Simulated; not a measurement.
**A series of single points on MoS₂**

System: MoS₂ (slab, 3 atoms in the cell).
Method: DFT PBE+D3(BJ), scalar-relativistic, plane waves, PAW, PAW set soft_1, no spin polarisation.

The 6 runs differ only in the geometry, by a strain of the cell at fixed fractional positions. Against run 4, the strain is εxx = η and εyy = η.

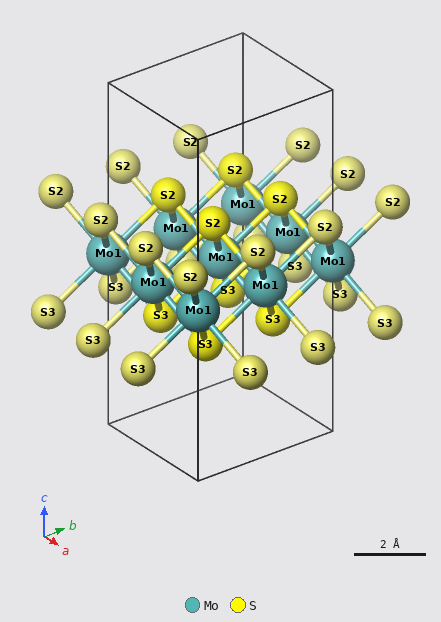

Figure 1. The structure of run 4 (ball-and-stick view of the 2 × 2 repeat of the cell, with the vacuum cut short, seen slightly off an axis; neighbours outside the cell are drawn fainter; atoms are numbered from 1 in the order of the input). An atom can appear more than once, as a periodic image.

### Input of run 4
```yaml
crystal:
  lattice:
    - [3.187, 0.0, 0.0]
    - [-1.5935, 2.7600229619, 0.0]
    - [0.0, 0.0, 32.0]
  atoms:
    - { symbol: Mo, position: [0.0, 0.0, 0.5] }
    - { symbol: S, position: [0.3333333333, 0.6666666667, 0.54703125] }
    - { symbol: S, position: [0.6666666667, 0.3333333333, 0.45296875] }
  periodic: [true, true, false]
basis:
  ecutwfc: 420
kpoints:
  mp_grid: { grid: [15, 15, 1] }
hamiltonian:
  xc: pbe
  pseudopotentials: { kind: paw, paw: { folder: soft_1 } }
  dispersion: d3bj
scf:
  occupations: { method: gaussian, width: 0.1 }
output:
  forces: true
  stress: true
  eigenvalues: true
```

Command:
```bash
dft run input.yaml --threads 2 --pin off --max-ram 6144MiB --backend cpu --events-out ev --progress --plain --runs-dir out
```

Lattice vectors (Å) and fractional positions of run 4:
```
   3.187000    0.000000    0.000000
  -1.593500    2.760023    0.000000
   0.000000    0.000000   32.000000
Mo  0.000000  0.000000  0.500000
S   0.333333  0.666667  0.547031
S   0.666667  0.333333  0.452969
```

Run 3 differs from it as follows:
```diff
-    - [3.187, 0.0, 0.0]
-    - [-1.5935, 2.7600229619, 0.0]
+    - [3.135, 0.0, 0.0]
+    - [-1.5675, 2.7149896409, 0.0]
```

### Results, with one run withheld

| run | strain parameter η (%) | free energy per atom, from the lowest run given (meV) |
| --- | --- | --- |
| 1 | −6.5579 | 239.46 |
| 2 | −4.9263 | 146.43 |
| 3 | −1.6316 | ? |
| 4 | 0.0000 | 6.25 |
| 5 | 1.6316 | 0.00 |
| 6 | 3.2946 | 11.02 |

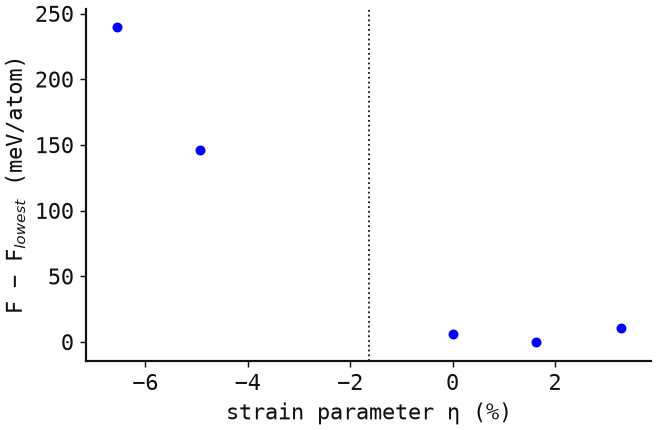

Figure 2. Free energy per atom of the runs given; the dotted line marks run 3.

What should run 3 give?

A cubic polynomial in the coordinate, fitted to the 5 runs given, misses them by at most 0.02 meV per atom. With x = η + 1.3116, it reads F = 24.726 − 18.966 x + 3.8056 x² − 0.0726 x³ (meV per atom). At run 3 it gives 31.19 meV per atom, and the run itself gives 31.37. The fit has its minimum at η = 1.3889 %.

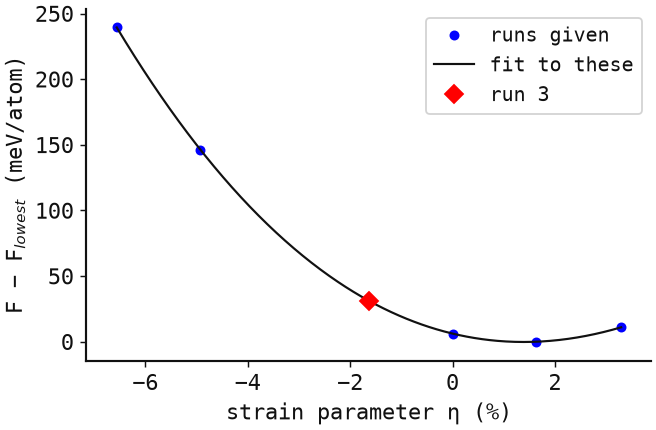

Figure 3. The fit and the withheld run.

### Output, shortened to warnings, some set-up lines, iterations and results (run 3)
```
Basis set: ecut = 420 eV, 5279 PW (Γ), exchange–correlation on 48×48×432 points (8 copies of the dense FFT grid, shifted against one another)
Symmetry: 12 space group operations
k-points: 27 of 225
Initial density: superposition of atomic densities (neutral atoms: chi_scale 0, normalization atom)
[...]
SCF iter   1: F=—  HF=-6764.231567 eV  |F-HF|=—  |Δ(HF+E_count)|=         —  Δρ=3.88e-2  dr2=6.28e0  ethr=3.10e-3  ⟨swp⟩=17.4  Hψ=5337  notcnv=0
SCF iter   2: F=—  HF=-6764.016804 eV  |F-HF|=—  |Δ(HF+E_count)|=   2.15e-1  Δρ=4.03e-2  dr2=7.25e0  ethr=3.10e-3  ⟨swp⟩=5.4  Hψ=1828  notcnv=0  defer=1
SCF iter   3: F=—  HF=-6762.831676 eV  |F-HF|=—  |Δ(HF+E_count)|=    1.19e0  Δρ=7.05e-3  dr2=3.37e-1  ethr=3.10e-3  ⟨swp⟩=4.5  Hψ=1463  notcnv=0  defer=1
SCF iter   4: F=—  HF=-6762.790115 eV  |F-HF|=—  |Δ(HF+E_count)|=   4.16e-2  Δρ=2.44e-3  dr2=2.09e-2  ethr=1.30e-3  ⟨swp⟩=3.1  Hψ=905  notcnv=0  defer=1
SCF iter   5: F=—  HF=-6762.786937 eV  |F-HF|=—  |Δ(HF+E_count)|=   3.18e-3  Δρ=4.48e-4  dr2=7.44e-4  ethr=8.04e-5  ⟨swp⟩=3.4  Hψ=1131  notcnv=0  defer=1
SCF iter   6: F=—  HF=-6762.787010 eV  |F-HF|=—  |Δ(HF+E_count)|=   7.32e-5  Δρ=1.02e-4  dr2=5.92e-5  ethr=2.86e-6  ⟨swp⟩=3.5  Hψ=998  notcnv=0  defer=1
SCF iter   7: F=—  HF=-6762.787064 eV  |F-HF|=—  |Δ(HF+E_count)|=   5.44e-5  Δρ=3.19e-5  dr2=4.29e-6  ethr=2.28e-7  ⟨swp⟩=3.2  Hψ=898  notcnv=0  defer=1
SCF iter   8: F=—  HF=-6762.787066 eV  |F-HF|=—  |Δ(HF+E_count)|=   1.59e-6  Δρ=9.47e-6  dr2=6.41e-7  ethr=1.65e-8  ⟨swp⟩=3.1  Hψ=978  notcnv=0  defer=1
SCF iter   9: F=-6762.787066 eV  HF=-6762.787066 eV  |F-HF|=1.26e-9  |Δ(HF+E_count)|=   2.83e-8  Δρ=1.58e-6  dr2=6.23e-9  ethr=3.85e-10  ⟨swp⟩=14.3  Hψ=3491  notcnv=0
SCF 1 converged in 9 iterations: F = -6762.787066 eV  dr2 = 6.23e-9
SCF converged after 9 iterations
Free energy (F): -6762.787066 eV
Harris-Foulkes:  -6762.787066 eV  (|F-HF|=1.26e-9)
Internal energy: -6762.779464 eV  (E = F + TS)
E sigma→0 (E₀):  -6762.783265 eV
Entropy (-TS):   -0.007602 eV (-2.534 meV/atom)
Fermi energy:    -4.969364 eV
--- Per-component energies (eV) ---
  E_band       = -579.707233
  E_kinetic    = 640.138004
  E_local      = -49285.916401  (includes V_loc(G=0)·N_el)
  E_nonlocal   = 217.501461
  E_hartree    = 24207.798635
  E_xc         = -356.059709
  E_vxc        = -387.853216  (∫ρ·V_xc dr)
  E_paw        = -4429.114780  (= ΣΔE_a)
  E_vpaw       = -179.180656  (= ΣTr[D̂ρ^β])
  E_aug_tail   = 0.000044  (compensation charges beyond the density's cutoff)
  E_ewald      = 22243.858113
  E_disp       = -0.984830  (pairwise vdW)
  E_smearing   = -0.007602  (= −TS)
  E_closure    = -0.000000  (closes the sum)
  Σ components = -6762.787066   (vs F -6762.787066, Δ=0.00e0)
--- Forces (eV/Å), atoms counted from 1 ---
  atom   1  Mo    -0.00000000     0.00000000     0.00000000
  atom   2  S      0.00000000     0.00000000     1.73532071
  atom   3  S     -0.00000000    -0.00000000    -1.73532071
  max |Σ_I F_I| component: 4.44e-16 eV/Å
--- 2D stress c σ (N/m, compression-positive) ---
        5.982016       0.000000       0.000000
       -0.000000       5.982016       0.000000
        0.000000       0.000000       0.000000
  P = ½ c Tr σ = 5.9820 N/m
```

Cost: 6 timed runs behind this (PBE+D3(BJ) single point; inputs of 3 atoms) needed 4.4 to 5.2 s of wall time each (median 4.9 s), on 2 threads of Arm Neoverse V1. The hosts were shared, so the times are rough. The program was a development build.
